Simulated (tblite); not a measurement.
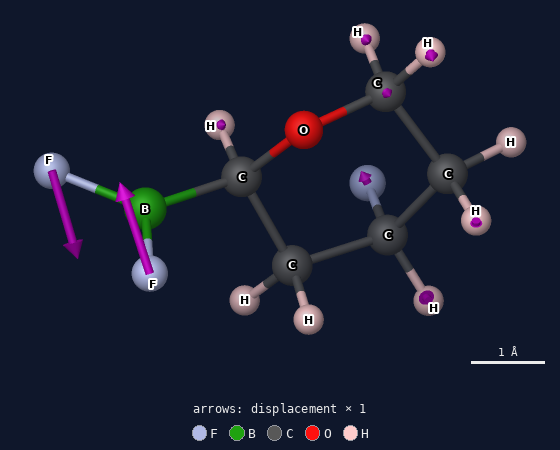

A relaxation of C$_{5}$H$_{8}$BF$_{3}$O. The starting structure is drawn; purple arrows show the displacements, at their true length. The two geometries are superimposed by the best rigid fit.

A ball-and-stick model, seen at a tilt.

Level of theory: GFN2-xTB geometry optimisation, gas phase in tblite 0.8.0. 

### Atoms of which element are displaced furthest, and by how much?

Fluorine: up to 1.34 Å, against 0.24 Å for hydrogen.

### What happened in the run?

The largest move after the best rigid fit is that of an F atom, 1.34 Å. By element the largest moves are F 1.34 Å, H 0.24 Å, C 0.12 Å, O 0.09 Å, B 0.05 Å. Near-neighbour distances that change, for instance: B–F 1.455 → 1.308 Å, C–H 1.117 → 1.090 Å, C–O 1.432 → 1.418 Å, C–C 1.532 → 1.546 Å. Bond angles that change, for instance: C–C–H 110.9° → 106.3°, F–B–F 118.8° → 114.4°, F–B–C 120.6° → 124.7°. Among other motions, torsion angles change about B–C by about 70°. Over 112 geometry steps the energy falls by 19.1 kcal/mol.

Cost: the GFN2-xTB geometry optimisation behind this (18 atoms in its input) took 1.3 s on one thread of Arm Neoverse N1, with a peak memory of 0.18 GiB. The host was shared with other jobs, which can slow a run.
